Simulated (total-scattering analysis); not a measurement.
# Nearest neighbours in liquid P

The sample is liquid P at 900 K, 64 atoms in a periodic box. The method: ab initio molecular dynamics, DFT, PBE, plane waves, PAW, Langevin thermostat, no spin, fixed volume, run in the unnamed code. The density is 1.70 g/cm³. All curves are averages over 0.7 ps. That is long enough for bond lengths and angles, too short for slow changes of the network. How it was made: a classical melt of Si with the elements renamed and the cell rescaled, rescaled to the set density and run at 1170 K first.

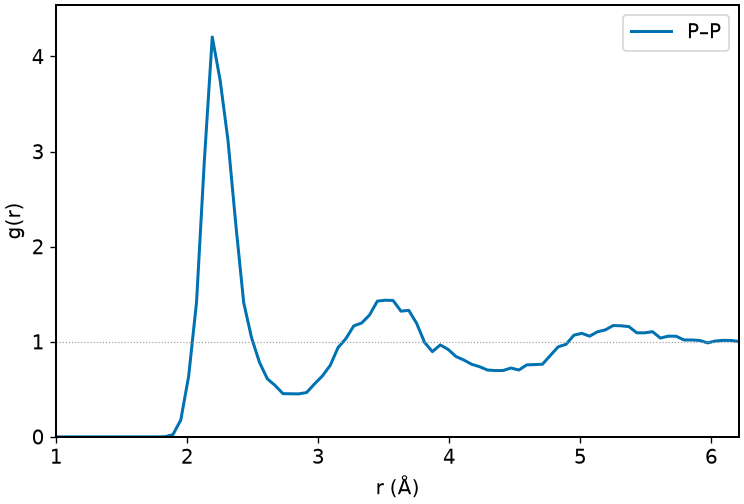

The P–P curve has its first peak at 2.20 Å and its first minimum at 2.82 Å. Counting up to there gives 3.09 P atoms around each P. g(r) doesn't fall to zero there (it stays at 0.46), so the count depends somewhat on where the shell is taken to end.

Values given without a source come from calculations.

Measured cost: 61 min on 4 threads of Arm Neoverse V2, shared host (unnamed code, dynamics of 482 steps, PBE, P, 64 atoms, k-mesh 1×1×1, cutoff 420 eV).
